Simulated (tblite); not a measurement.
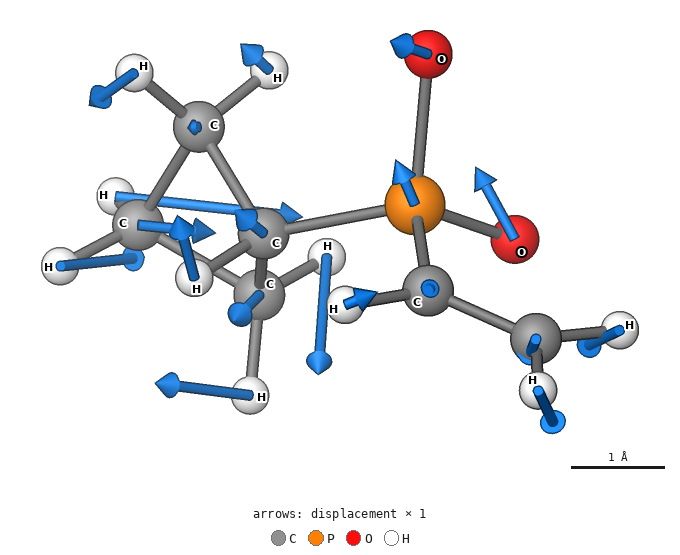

This is a relaxation of C6H10O2P (charge −1). The starting structure is drawn; blue arrows show the displacements, at their true length. The two geometries are superimposed by the best rigid fit.

The picture is a ball-and-stick view, seen from a free direction.

These are results of GFN2-xTB geometry optimisation, gas phase (tblite 0.8.0), not measurements. 

Which element moves most?

Answer. Hydrogen: up to 2.07 Å, against 0.92 Å for carbon.

What happened in the run?

Answer. Over 154 geometry steps the energy falls by 1.536 eV. The largest move after the best rigid fit is that of an H atom, 2.07 Å. Largest moves by element: H 2.07 Å, C 0.92 Å, O 0.91 Å, P 0.56 Å. Near-neighbour distances that change, for instance: O–P 1.690 → 1.492 Å, C–P 1.797 → 1.872 Å, C–P 1.779 → 1.847 Å, C–H 1.135 → 1.092 Å. Bond angles that change, for instance: C–P–C 107.4° → 97.5°, C–C–H 106.9° → 116.7°, P–C–C 117.2° → 108.0°. Among other motions, torsion angles change about C–P by about 45°, C–P by about 25°.

Run time: the GFN2-xTB geometry optimisation behind this (19 atoms in its input) took 1.2 s on one thread of Arm Neoverse V1, with a peak memory of 0.18 GiB. The host was shared with other jobs, which can slow a run.
